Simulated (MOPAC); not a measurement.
# C8H11N (N,N-dimethylaniline) at PM3

Aim: the vertical ionisation energy of C8H11N (N,N-dimethylaniline) at PM3, from 2 runs. 

The results are computed with MOPAC 23.2.5.

1 further run of the same task is left out (set aside as unsound or not needed).

### 1 The structure to begin with

C8H11N has 20 atoms, charge 0, and is taken as a singlet. SMILES: `CN(C)c1ccccc1`. The shape was relaxed beforehand at PM3. This is one conformer, not always the lowest.

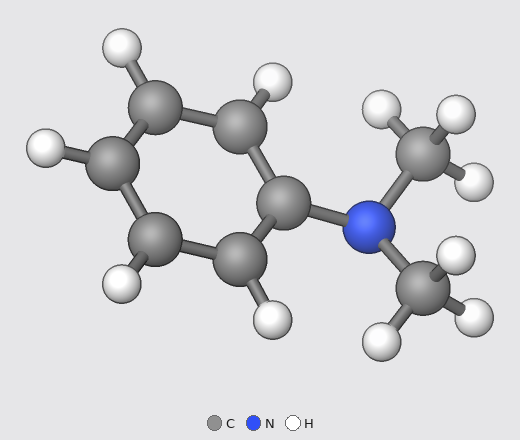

The structure, seen from a chosen angle (carbon grey, nitrogen blue, hydrogen white).

### 2 The harmonic vibrations at PM3

c8h11n.mop reads:

```
FORCE THERMO(200,600,200) PM3 AUX(PRECISION=6) THREADS=1
job C8H11N

C      0.998723 +1     0.023611 +1    -2.178030 +1
N      0.870361 +1    -0.631692 +1    -0.856252 +1
C      2.195647 +1    -0.926358 +1    -0.264752 +1
C     -0.122856 +1    -0.079502 +1     0.039577 +1
C     -1.231740 +1     0.615080 +1    -0.467458 +1
C     -2.234662 +1     1.053526 +1     0.386194 +1
C     -2.154661 +1     0.808972 +1     1.752567 +1
C     -1.062679 +1     0.115763 +1     2.262715 +1
C     -0.053500 +1    -0.327546 +1     1.419023 +1
H      1.561928 +1     0.968533 +1    -2.141808 +1
H      0.002544 +1     0.236034 +1    -2.597803 +1
H      1.519024 +1    -0.662495 +1    -2.858877 +1
H      2.727977 +1    -1.619972 +1    -0.928447 +1
H      2.076602 +1    -1.411767 +1     0.717024 +1
H      2.819753 +1    -0.030084 +1    -0.128494 +1
H     -1.313776 +1     0.809223 +1    -1.547547 +1
H     -3.094463 +1     1.594457 +1    -0.022514 +1
H     -2.947103 +1     1.157788 +1     2.421749 +1
H     -0.996163 +1    -0.084556 +1     3.337123 +1
H      0.800353 +1    -0.881784 +1     1.837090 +1
```

Launch:

```bash
mopac c8h11n.mop
```

c8h11n.out:

```text
MOPAC v23.2.5
PM3 CALCULATION RESULTS
[...]
           Empirical Formula: C8 H11 N  =    20 atoms
      MOLECULAR POINT GROUP   :   Cs
[...]
 DIPOLE           X         Y         Z       TOTAL
 POINT-CHG.    -0.359     0.529    -0.401     0.754
 HYBRID        -0.266     0.390     0.809     0.936
 SUM           -0.625     0.919     0.408     1.183
          GRADIENT NORM =   0.03469
[...]
          ZERO POINT ENERGY     107.298 KCAL/MOL
[...]
 FREQUENCY            40.35         N  2 -- C  3         +13.3% (999.0%)      0.0%
[...]
 FREQUENCY           135.68         C  3 -- H 15          +8.2% (213.2%)     60.2%
[...]
 FREQUENCY          3062.94         C  6 -- H 17         +47.2% ( 69.8%)    100.0%
[...]
 FREQUENCY          3079.10         C  7 -- H 18         +60.2% ( 78.7%)    100.0%
[...]
 FREQUENCY          3121.46         C  3 -- H 13         +25.5% ( 48.8%)     99.1%
[...]
 FREQUENCY          3123.46         C  1 -- H 12         +25.4% ( 48.7%)     99.1%
[...]
   TEMP. (K)   PARTITION FUNCTION   H.O.F.    ENTHALPY  HEAT CAPACITY ENTROPY
                                   KCAL/MOL   CAL/MOLE    CAL/K/MOL  CAL/K/MOL
 298.00  VIB.     0.1189D+03                  3572.8248    26.8284    21.4848
         ROT.     0.4417D+06                   888.2803     2.9808    28.8112
         INT.     0.5252D+08                  4461.1051    29.8092    50.2959
         TRA.     0.1290D+28                  1480.4672     4.9680    40.2884
         TOT.                       19.924    5941.5723    34.7772    90.5844
 200.00  VIB.     0.1777D+02                  1469.3923    16.2895    13.0650
         ROT.     0.2428D+06                   596.1613     2.9808    27.6225
[...]
           FORCE CONSTANT IN CARTESIAN COORDINATES (Millidynes/A)
    ATOM   CHEMICAL       X               Y               Z
   NUMBER   SYMBOL  FORCE CONSTANT  FORCE CONSTANT  FORCE CONSTANT
      1       C        8.154850        8.610465        8.138203
      2       N        8.422399        8.271332        3.485330
      3       C        8.590509        8.175676        8.137333
      4       C       11.272136        9.993973        5.436176
      5       C       10.897777        9.879096        5.404400
      6       C       11.137290       10.028334        5.336451
      7       C       11.048489        9.990313        5.347037
      8       C       11.147158       10.018342        5.336575
      9       C       10.742247       10.034028        5.404997
     10       H        1.305316        1.706219        3.505297
[...]
 * JOB ENDED NORMALLY *
[...]
```

Wall time 0.38 s (1 thread of Arm Neoverse V1, shared host).

### 3 The doublet cation: a single-point energy at PM3

mol.mop reads:

```
PM3 DOUBLET 1SCF DISP CHARGE=1 AUX(PRECISION=6) THREADS=1


C      0.998723 +1     0.023611 +1    -2.178030 +1
N      0.870361 +1    -0.631692 +1    -0.856252 +1
C      2.195647 +1    -0.926358 +1    -0.264752 +1
C     -0.122856 +1    -0.079502 +1     0.039577 +1
C     -1.231740 +1     0.615080 +1    -0.467458 +1
C     -2.234662 +1     1.053526 +1     0.386194 +1
C     -2.154661 +1     0.808972 +1     1.752567 +1
C     -1.062679 +1     0.115763 +1     2.262715 +1
C     -0.053500 +1    -0.327546 +1     1.419023 +1
H      1.561928 +1     0.968533 +1    -2.141808 +1
H      0.002544 +1     0.236034 +1    -2.597803 +1
H      1.519024 +1    -0.662495 +1    -2.858877 +1
H      2.727977 +1    -1.619972 +1    -0.928447 +1
H      2.076602 +1    -1.411767 +1     0.717024 +1
H      2.819753 +1    -0.030084 +1    -0.128494 +1
H     -1.313776 +1     0.809223 +1    -1.547547 +1
H     -3.094463 +1     1.594457 +1    -0.022514 +1
H     -2.947103 +1     1.157788 +1     2.421749 +1
H     -0.996163 +1    -0.084556 +1     3.337123 +1
H      0.800353 +1    -0.881784 +1     1.837090 +1
```

Launch:

```bash
mopac mol.mop
```

mol.out:

```text
MOPAC v23.2.5
PM3 CALCULATION RESULTS
[...]
           Empirical Formula: C8 H11 N  =    20 atoms
      MOLECULAR POINT GROUP   :   Cs
[...]
     SCF FIELD WAS ACHIEVED
[...]
                              SUM =        200.42039 KCAL/MOL = FINAL HEAT OF FORMATION
          TOTAL ENERGY            =      -1271.60559 EV
          ELECTRONIC ENERGY       =      -6583.67473 EV
          CORE-CORE REPULSION     =       5312.06914 EV
          COSMO AREA              =        167.27 SQUARE ANGSTROMS
          COSMO VOLUME            =        165.49 CUBIC ANGSTROMS
          IONIZATION POTENTIAL    =         14.377690 EV
          ALPHA SOMO LUMO (EV)    =        -14.378 -4.758
          BETA  SOMO LUMO (EV)    =        -14.426 -7.202
          NO. OF ALPHA ELECTRONS  =         24
          NO. OF BETA  ELECTRONS  =         23
          MOLECULAR WEIGHT        =        121.1816         POINT GROUP:  Cs
[...]
                             CARTESIAN COORDINATES
   1    C        0.998723000     0.023611000    -2.178030000
   2    N        0.870361000    -0.631692000    -0.856252000
   3    C        2.195647000    -0.926358000    -0.264752000
   4    C       -0.122856000    -0.079502000     0.039577000
   5    C       -1.231740000     0.615080000    -0.467458000
   6    C       -2.234662000     1.053526000     0.386194000
   7    C       -2.154661000     0.808972000     1.752567000
   8    C       -1.062679000     0.115763000     2.262715000
   9    C       -0.053500000    -0.327546000     1.419023000
  10    H        1.561928000     0.968533000    -2.141808000
  11    H        0.002544000     0.236034000    -2.597803000
  12    H        1.519024000    -0.662495000    -2.858877000
  13    H        2.727977000    -1.619972000    -0.928447000
[...]
              NET ATOMIC CHARGES AND DIPOLE CONTRIBUTIONS
  ATOM NO.   TYPE          CHARGE      No. of ELECS.   s-Pop       p-Pop
    1          C          -0.198454        4.1985     1.16782     3.03063
    2          N           0.495612        4.5044     1.34161     3.16278
    3          C          -0.198378        4.1984     1.16782     3.03056
    4          C          -0.176437        4.1764     1.20883     2.96760
    5          C          -0.056760        4.0568     1.18248     2.87428
    6          C          -0.070386        4.0704     1.18474     2.88565
    7          C           0.005436        3.9946     1.18707     2.80749
    8          C          -0.070398        4.0704     1.18474     2.88566
    9          C          -0.056750        4.0567     1.18249     2.87426
   10          H           0.115833        0.8842     0.88417
   11          H           0.103457        0.8965     0.89654
   12          H           0.105711        0.8943     0.89429
[...]
 DIPOLE           X         Y         Z       TOTAL
 POINT-CHG.     2.338    -0.801    -1.861     3.093
 HYBRID         0.280     0.100    -0.126     0.323
 SUM            2.618    -0.701    -1.987     3.361
[...]
                    (S**2)  =    0.964971
[...]
 * JOB ENDED NORMALLY *
[...]
```

Run time: 0.04 s. Hardware: 1 thread of Arm Neoverse V1, shared host.

### 4 Outcome

At PM3:

| quantity | value |
| --- | --- |
| run 2, PM3: heat of formation | 19.9 kcal/mol |
| run 2, PM3: lowest harmonic wavenumber | 40 cm⁻¹ |
| run 2, PM3: highest harmonic wavenumber | 3123 cm⁻¹ |
| run 2, PM3: zero-point energy | 448.9 kJ/mol |
| doublet cation: total energy | -46.73064 Eh |
| doublet cation: HOMO energy (over α and β) | -14.38 eV |
| doublet cation: LUMO energy (over α and β) | -7.20 eV |
| doublet cation: heat of formation | 200.4 kcal/mol |
| doublet cation: ⟨S²⟩ | 0.965 |
| vertical ionisation energy (to the doublet cation) | 7.827 eV |

**Reading.** The vertical ionisation energy comes to 7.83 eV (755 kJ/mol). All 54 modes (run 2, PM3) are real, so the shape is a minimum at this level. ⟨S²⟩ (doublet cation) is 0.96 where a pure doublet has 0.75: the reference is spin-contaminated.
